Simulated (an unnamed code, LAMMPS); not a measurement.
# Amorphous Si0.3C0.7 (96 atoms) in motion, part 3 of 3

How do the atoms of amorphous Si0.3C0.7 (96 atoms) move, and what local order do they keep?

unnamed code; Kohn-Sham DFT, RPBE, PAW (set soft_2), plane waves.

The cell: 29 Si and 67 C. The quench rate of 50 K/ps is many orders above laboratory rates. The starting topology of bonds comes from the classical model.

So far. Step 4 (Dynamics started at 300 K): Over the second half of 82 fs the temperature averages 588 K with swings of 40 K r.m.s. The conserved energy stays within 0.12 meV/atom, peak to peak. From first frame to last Si has the largest mean square displacement, 0.17 Å² at the end; the farthest move is 0.95 Å. The mean temperature of 588 K lies well off the 300 K of the input, so the thermostat hasn't yet brought the run to equilibrium. The run spans 0.08 ps, too short for its means to be equilibrium values.

### 6. Single point at the last frame

The last frame is solved once more, with the analyses that the dynamics left out.

input.yaml reads:

```yaml
crystal:
  lattice:
    - [9.8331, 0.0, 0.0]
    - [0.0, 9.8331, 0.0]
    - [0.0, 0.0, 9.8331]
  atoms:
    - { symbol: Si, position: [0.96027, 0.77331, 0.77111] }
    - { symbol: Si, position: [0.50332, 0.21965, 0.53805] }
    - { symbol: Si, position: [0.29675, 0.50031, 0.16639] }
    - { symbol: Si, position: [0.21994, 0.05029, 0.59636] }
    - { symbol: Si, position: [0.1722, 0.87252, 0.74545] }
    - { symbol: Si, position: [0.06806, 0.29401, 0.99256] }
    - { symbol: Si, position: [0.81369, 0.92685, 0.8714] }
    - { symbol: Si, position: [0.14868, 0.69033, 0.98294] }
    - { symbol: Si, position: [0.67565, 0.84985, 0.57475] }
    - { symbol: Si, position: [0.64237, 0.26971, 0.72646] }
    - { symbol: Si, position: [0.53296, 0.35545, 0.3303] }
    - { symbol: Si, position: [0.65873, 0.08581, 0.24882] }
    - { symbol: Si, position: [0.76051, 0.29654, 0.95507] }
    - { symbol: Si, position: [0.36513, 0.1157, 0.16464] }
    - { symbol: Si, position: [0.88158, 0.5048, 0.87086] }
    - { symbol: Si, position: [0.48898, 0.38677, 0.90681] }
    - { symbol: Si, position: [0.0309, 0.4231, 0.29035] }
    - { symbol: Si, position: [0.2814, 0.43191, 0.47933] }
    - { symbol: Si, position: [0.07887, 0.98656, 0.98208] }
    - { symbol: Si, position: [0.35036, 0.78702, 0.22475] }
    - { symbol: Si, position: [0.0382, 0.63182, 0.45308] }
    - { symbol: Si, position: [0.87918, 0.0401, 0.60411] }
    - { symbol: Si, position: [0.00021, 0.22013, 0.71572] }
    - { symbol: Si, position: [0.85009, 0.60083, 0.60486] }
    - { symbol: Si, position: [0.29696, 0.30349, 0.78175] }
    - { symbol: Si, position: [0.91924, 0.2162, 0.23941] }
    - { symbol: Si, position: [0.27203, 0.66, 0.71343] }
    - { symbol: Si, position: [0.61977, 0.67684, 0.85848] }
    - { symbol: Si, position: [0.56945, 0.04127, 0.79332] }
    - { symbol: C, position: [0.06128, 0.84165, 0.45877] }
    - { symbol: C, position: [0.20446, 0.20385, 0.1794] }
    - { symbol: C, position: [0.7707, 0.802, 0.31861] }
    - { symbol: C, position: [0.62298, 0.80871, 0.28728] }
    - { symbol: C, position: [0.18643, 0.15922, 0.75043] }
    - { symbol: C, position: [0.8367, 0.69615, 0.02636] }
    - { symbol: C, position: [0.39556, 0.36729, 0.61502] }
    - { symbol: C, position: [0.59929, 0.46437, 0.73885] }
    - { symbol: C, position: [0.69142, 0.46037, 0.30431] }
    - { symbol: C, position: [0.39313, 0.48335, 0.33374] }
    - { symbol: C, position: [0.04944, 0.34874, 0.57595] }
    - { symbol: C, position: [0.51718, 0.58873, 0.00971] }
    - { symbol: C, position: [0.95956, 0.5745, 0.19783] }
    - { symbol: C, position: [0.1705, 0.43099, 0.87344] }
    - { symbol: C, position: [0.78423, 0.17397, 0.51021] }
    - { symbol: C, position: [0.80518, 0.4249, 0.38348] }
    - { symbol: C, position: [0.57716, 0.1051, 0.97617] }
    - { symbol: C, position: [0.57666, 0.60597, 0.14878] }
    - { symbol: C, position: [0.72742, 0.97247, 0.71135] }
    - { symbol: C, position: [0.46501, 0.86551, 0.84607] }
    - { symbol: C, position: [0.93608, 0.88485, 0.50506] }
    - { symbol: C, position: [0.82965, 0.60004, 0.1358] }
    - { symbol: C, position: [0.85794, 0.86304, 0.22181] }
    - { symbol: C, position: [0.49939, 0.61078, 0.5302] }
    - { symbol: C, position: [0.78614, 0.29035, 0.59861] }
    - { symbol: C, position: [0.17478, 0.55738, 0.5775] }
    - { symbol: C, position: [0.43808, 0.96756, 0.42215] }
    - { symbol: C, position: [0.04757, 0.70177, 0.20252] }
    - { symbol: C, position: [0.70754, 0.53775, 0.18224] }
    - { symbol: C, position: [0.12758, 0.06656, 0.37093] }
    - { symbol: C, position: [0.44695, 0.75011, 0.7331] }
    - { symbol: C, position: [0.58046, 0.25232, 0.02401] }
    - { symbol: C, position: [0.72833, 0.5601, 0.75527] }
    - { symbol: C, position: [0.20087, 0.66131, 0.1751] }
    - { symbol: C, position: [0.12703, 0.31251, 0.46421] }
    - { symbol: C, position: [0.57577, 0.9356, 0.36175] }
    - { symbol: C, position: [0.22742, 0.8544, 0.93105] }
    - { symbol: C, position: [0.11835, 0.14204, 0.87619] }
    - { symbol: C, position: [0.37701, 0.53725, 0.98963] }
    - { symbol: C, position: [0.09629, 0.10114, 0.22911] }
    - { symbol: C, position: [0.24984, 0.56271, 0.89662] }
    - { symbol: C, position: [0.52799, 0.23888, 0.17621] }
    - { symbol: C, position: [0.52838, 0.73345, 0.60963] }
    - { symbol: C, position: [0.177, 0.93208, 0.4359] }
    - { symbol: C, position: [0.89611, 0.19088, 0.04659] }
    - { symbol: C, position: [0.79192, 0.17844, 0.36457] }
    - { symbol: C, position: [0.07492, 0.97088, 0.16256] }
    - { symbol: C, position: [0.96195, 0.68652, 0.94194] }
    - { symbol: C, position: [0.4826, 0.59525, 0.38126] }
    [... 12 atom lines left out ...]
    - { symbol: C, position: [0.36939, 0.88414, 0.94714] }
    - { symbol: C, position: [0.55976, 0.99305, 0.07594] }
    - { symbol: C, position: [0.67128, 0.89184, 0.07079] }
    - { symbol: C, position: [0.80713, 0.41924, 0.52236] }
    - { symbol: C, position: [0.52002, 0.6873, 0.2646] }
    - { symbol: C, position: [0.49897, 0.48461, 0.62363] }
kpoints:
  mp_grid: { grid: [2, 2, 2] }
hamiltonian:
  xc: rpbe
scf:
  occupations: { method: gaussian, width: 0.025 }
output:
  forces: true
  stress: true
  populations: intrinsic
  dos:
    method: { smearing: { sigma: 0.15 } }
    de: 0.1
    projected: { site_lists: { C: [C], Si: [Si] } }
  eigenvalues: true
  write_density: true
  write_potential: true
  volumetric_format: npy
  elf: true
```

Started as:

```console
$ dft run input.yaml --threads 4 --pin off --max-ram 15872MiB --backend cpu --events-out ev --progress --plain --runs-dir out
```

Numbers of over 12 decimals in the logs are rounded to 6 here.

The program printed:

```text
[...]
Crystal: 96 atoms, lattice volume = 950.761 Å³
Basis set: ecut = 420 eV, 18613 PW (Γ), exchange–correlation on 144×144×144 points (8 copies of the dense FFT grid, shifted against one another)
Bands: 288, of which v1, the nominal top of the filled ones, is band 192 counted from 1 (191 counted from 0)
Symmetry: 1 space group operations
[...]
k-points: 8
[...]
SCF iter   1: F=—  HF=-35355.224562 eV  |F-HF|=—  |Δ(HF+E_count)|=         —  Δρ=1.08e-2  dr2=2.09e0  ethr=1.77e-3  ⟨swp⟩=5.5  Hψ=9548  notcnv=0  defer=614
[...]
SCF iter   8: F=-35354.951548 eV  HF=-35354.951548 eV  |F-HF|=6.11e-8  |Δ(HF+E_count)|=   1.03e-6  Δρ=1.92e-6  dr2=6.45e-8  ethr=2.60e-11  ⟨swp⟩=21.0  Hψ=23027  notcnv=0
SCF 1 converged in 8 iterations: F = -35354.951548 eV  dr2 = 6.45e-8
[...]
SCF converged after 8 iterations
Free energy (F): -35354.951548 eV
[...]
Internal energy: -35354.950928 eV  (E = F + TS)
E sigma→0 (E₀):  -35354.951238 eV
Entropy (-TS):   -0.000620 eV (-0.006 meV/atom)
Fermi energy:    9.480137 eV
[...]
--- Forces (eV/Å), atoms counted from 1 ---
  atom   1  Si     0.19716024     0.19927530    -0.65255869
  atom   2  Si    -0.95612333    -0.13642146    -0.39653410
  atom   3  Si    -0.87520191    -1.54876011    -0.16498563
  atom   4  Si     1.30357655     0.33935762    -0.05209428
  atom   5  Si    -0.05121736    -1.83160348    -0.00104585
  atom   6  Si     1.07582518    -0.16064720    -0.15068287
  atom   7  Si     0.41804313    -0.22134660    -0.19053459
  atom   8  Si    -0.27529018     0.68397184     1.19453764
  atom   9  Si    -1.76252714     0.34660069    -1.02864354
  atom  10  Si     2.55174325     0.53331861     0.25632561
  atom  11  Si     0.80009486    -1.48562522    -1.04906489
  atom  12  Si    -0.74193187    -1.05086549     0.33211217
  atom  13  Si     0.60139742    -0.13381994     0.01240743
  atom  14  Si     1.02255337     0.84179393    -0.10326580
[...]
atom  95  C      0.24580223     1.27082294     0.23578975
  atom  96  C     -0.50759285     0.16513736     0.44244713
  max |Σ_I F_I| component: 7.56e-5 eV/Å
--- Stress (GPa, compression-positive) ---
        1.983013      -3.726827       0.626872
       -3.726827       0.672269       1.526728
        0.626872       1.526727       4.281076
  P = ⅓ Tr σ = 2.3121 GPa (23.121 kbar)
--- Band table (eV; the first three rows and the last of 8) ---
[...]
--- intrinsic populations: 96 sites ---
  site symbol       q [e]
     0     Si      3.8930
     1     Si      3.4744
     2     Si      2.9783
[...]
95      C      4.0097
  spilling = 0.000000 (of n_electrons = 384.000000)
```

It took 81 s on 4 threads of Intel Xeon 6975P-C (Granite Rapids), shared host; peak memory 6.2 GiB; 5.2 min of CPU time.

Numbers from this run:

| Item | Value |
| --- | --- |
| free energy | -35354.9515 eV |
| free energy per atom | -368.2807 eV/atom |
| SCF cycles | 8 |
| pressure | 2.312 GPa |
| r.m.s. force component | 0.9215 eV/Å |
| longest force | 3.814 eV/Å |
| Fermi energy | 9.48 eV |
| levels partly filled by over 2 per cent | 2 |

Length of the force by element:

| element | coordination | atoms | mean length of the force (eV/Å) | spread | least | most |
| --- | --- | --- | --- | --- | --- | --- |
| C | all | 67 | 1.50 | 0.738 | 0.575 | 3.81 |
| Si | all | 29 | 1.28 | 0.566 | 0.51 | 2.62 |

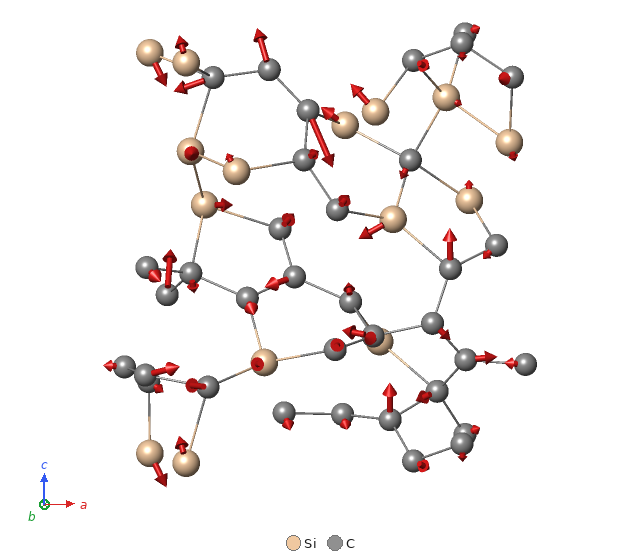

Forces as arrows; the longest in the cell is 3.81 eV/Å. Drawn is a slice 4 Å thick, seen along the normal of the ac plane.

Intrinsic-atomic-orbital charges by element:

| element | coordination | atoms | mean charge (e) | spread | least | most |
| --- | --- | --- | --- | --- | --- | --- |
| C | all | 67 | -0.317 | 0.251 | -1.01 | 0.0479 |
| Si | all | 29 | 0.733 | 0.244 | 0.107 | 1.11 |

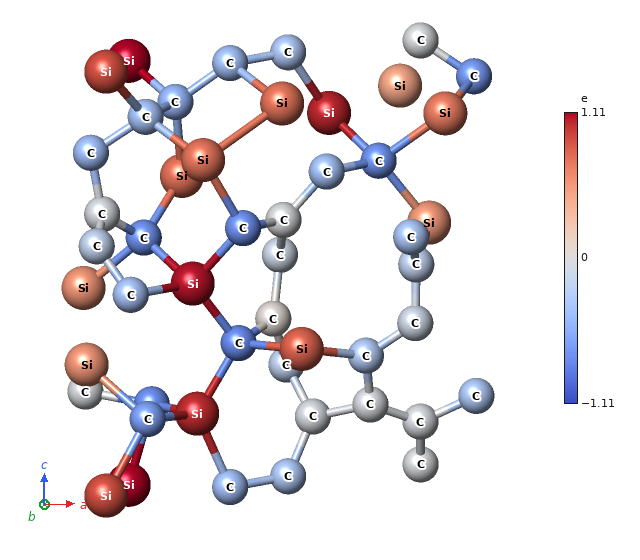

Atoms coloured by intrinsic-atomic-orbital charge. Drawn is a slice 4 Å thick, seen along the normal of the ac plane. Bonds to atoms that aren't drawn are left out.

States in the cell by windows of 1 eV, zero at the Fermi level; the larger projections on atomic orbitals stand beside the total:

| from (eV) | to (eV) | total | C p | Si p | Si s | C s |
| --- | --- | --- | --- | --- | --- | --- |
| -18 | -17 | 10.7 | 2.1 | 1.0 | 0.5 | 7.1 |
| -17 | -16 | 13.9 | 3.1 | 1.5 | 0.8 | 8.4 |
| -16 | -15 | 13.0 | 3.5 | 1.2 | 0.8 | 7.4 |
| -15 | -14 | 12.7 | 3.8 | 1.4 | 1.1 | 6.4 |
| -14 | -13 | 12.5 | 4.4 | 1.2 | 1.2 | 5.7 |
| -13 | -12 | 14.2 | 5.7 | 1.4 | 1.6 | 5.3 |
| -12 | -11 | 14.5 | 6.8 | 1.3 | 1.9 | 4.4 |
| -11 | -10 | 17.3 | 9.2 | 1.7 | 2.8 | 3.5 |
| -10 | -9 | 22.3 | 13.1 | 2.4 | 3.7 | 3.1 |
| -9 | -8 | 23.9 | 15.4 | 2.8 | 3.3 | 2.3 |
| -8 | -7 | 27.2 | 18.6 | 3.7 | 2.7 | 2.1 |
| -7 | -6 | 31.0 | 21.7 | 5.0 | 2.1 | 2.0 |
| -6 | -5 | 31.8 | 22.0 | 6.0 | 1.8 | 1.7 |
| -5 | -4 | 31.0 | 21.0 | 6.7 | 1.6 | 1.5 |
| -4 | -3 | 31.0 | 20.2 | 7.7 | 1.4 | 1.3 |
| -3 | -2 | 27.3 | 17.5 | 7.1 | 1.2 | 1.1 |
| -2 | -1 | 23.0 | 14.7 | 5.7 | 1.0 | 1.1 |
| -1 | 0 | 19.8 | 12.5 | 4.7 | 1.0 | 1.0 |
| 0 | 1 | 17.6 | 10.7 | 4.1 | 1.1 | 0.9 |
| 1 | 2 | 17.8 | 9.0 | 4.9 | 1.4 | 1.3 |
| 2 | 3 | 24.3 | 9.8 | 7.5 | 2.3 | 2.2 |
| 3 | 4 | 27.3 | 9.0 | 8.9 | 2.9 | 2.8 |
| 4 | 5 | 31.6 | 9.3 | 10.1 | 3.5 | 3.4 |

Between -20 and -18 eV lie 8 more states.

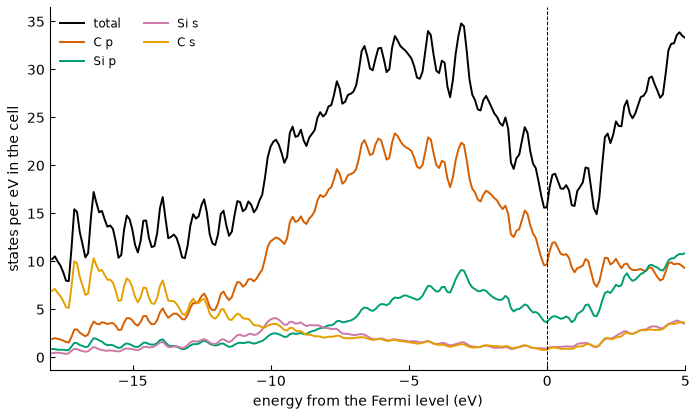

Total and projected density of states, with the broadening of the input.

The levels nearest the highest filled one (over half full), pooled over k-points and spins:

| level less the highest filled one (eV) | occupation |
| --- | --- |
| -0.0791 | 2 |
| -0.0699 | 2 |
| -0.0624 | 2 |
| -0.036 | 2 |
| -0.0063 | 1.98 |
| 0 | 1.96 |
| 0.0707 | 0.051 |
| 0.0891 | 0.003 |
| 0.0897 | 0.002 |
| 0.0969 | 0.001 |
| 0.120 | 0 |
| 0.122 | 0 |

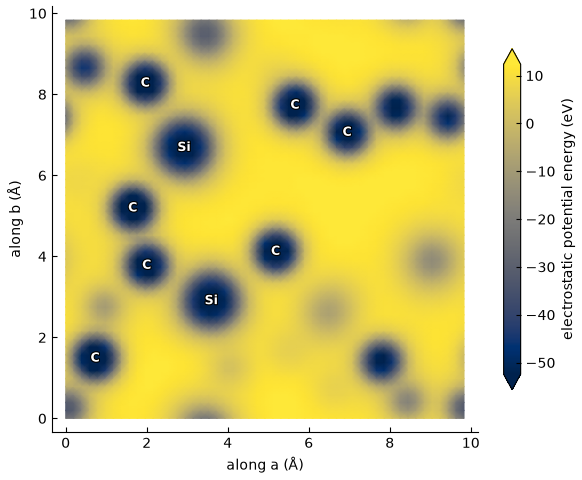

Electrostatic potential energy in the ab plane at fractional z = 0.163, with atoms of Si and C within 0.2 Å of it. With pseudopotentials it is smooth inside the atoms' cores, unlike the true potential. The map starts off the cell's origin, so that atoms lie inside it.

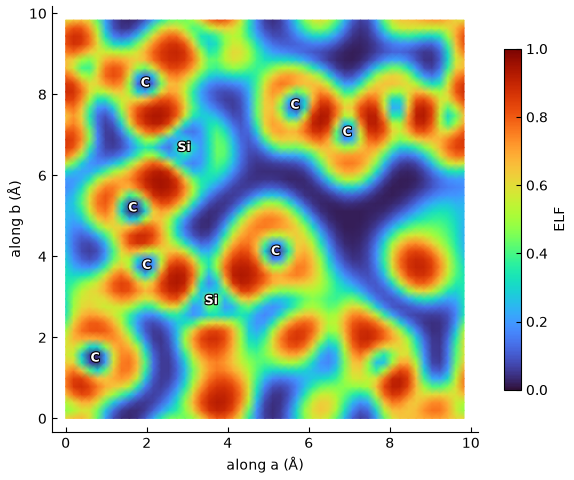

ELF in the ab plane at fractional z = 0.163, with atoms of Si and C within 0.2 Å of it. It is the smooth field of the valence electrons, not physical close to the nuclei. The map starts off the cell's origin, so that atoms lie inside it.

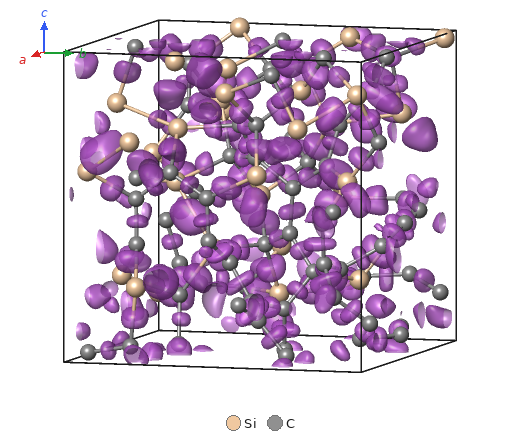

Surface of ELF = 0.85. Bonds to atoms that aren't drawn are left out.

Mean intrinsic-atomic-orbital charges: C -0.32, Si +0.73 e. Within 0.4 eV of the Fermi level the largest share is C p (65 % of the projected weight).

Local excerpt of 8 atoms (numbers count through the whole input) about C48, whose charge lies farthest from its element's mean; x, y, z are measured from there.

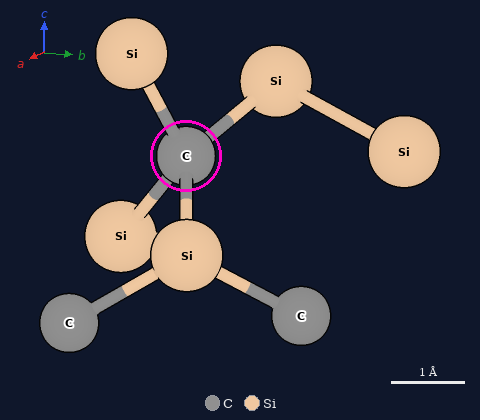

The atoms of the table, within 3.0 Å (arrows a, b, c point along x, y, z); some may hide others; the central atom is ringed.

| atom | x | y | z | distance (Å) | intrinsic-atomic-orbital charge (e) | Fx | Fy | Fz (eV/Å) |
| --- | --- | --- | --- | --- | --- | --- | --- | --- |
| C48 | 0.00 | 0.00 | 0.00 | 0.00 | -1.01 | -0.38 | 0.06 | -0.79 |
| Si7 | 0.85 | -0.45 | 1.57 | 1.84 | 0.82 | 0.42 | -0.22 | -0.19 |
| Si9 | -0.51 | -1.21 | -1.34 | 1.88 | 0.94 | -1.76 | 0.35 | -1.03 |
| Si29 | -1.55 | 0.68 | 0.81 | 1.88 | 0.67 | -1.21 | -0.57 | 0.94 |
| Si22 | 1.49 | 0.67 | -1.05 | 1.94 | 0.74 | -0.01 | 0.04 | 0.67 |
| C44 | 0.56 | 1.98 | -1.98 | 2.85 | -0.24 | 0.72 | 0.13 | -1.95 |
| C50 | 2.05 | -0.86 | -2.03 | 3.01 | -0.31 | -0.54 | -0.23 | -0.50 |
| Si10 | -0.84 | 2.92 | 0.15 | 3.04 | 0.40 | 2.55 | 0.53 | 0.26 |

### 7. Results

| Item | Value |
| --- | --- |
| mean temperature, second half | 587.8 K |
| temperature swing, second half | 40.18 K |
| mean pressure, second half | 3.707 GPa |
| slope of the conserved energy against time, by least squares | -0.6588 meV/atom/ps |
| free energy per atom | -368.2807 eV/atom |
| pressure | 2.312 GPa |
| r.m.s. force component | 0.9215 eV/Å |
| wall time of the 3 DFT runs | 6.5 min |

Over the second half of 82 fs the temperature averages 588 K with swings of 40 K r.m.s. The conserved energy stays within 0.12 meV/atom, peak to peak. The mean temperature of 588 K lies well off the 300 K of the input, so the thermostat hasn't yet brought the run to equilibrium. The run spans 0.08 ps, too short for its means to be equilibrium values. 2 levels are partly filled, by over 2 % (on the run's k-points): no clear gap opens at this level. Levels of broken or missing bonds inside a gap of the host would look the same.

**Limits.** The stress is far from hydrostatic: its diagonal is 2.0, 0.7, 4.3 GPa, compression counted positive. The dynamics ran on a 1×1×1 mesh and the single point on 2×2×2, so their forces and energies differ by that too. The pressure of 2.3 GPa is that of one thermal frame at a volume set beforehand, without the kinetic term.

[Logs are printed without paths, hosts, clocks, repeated set-up lines and the standing remarks that a program may print on its own settings, such as how far it seeks lower states.]

[Hosts, paths, dates, database ids (printed as entryN), source tags and the programs' standing remarks are cut or masked in the printed files.]
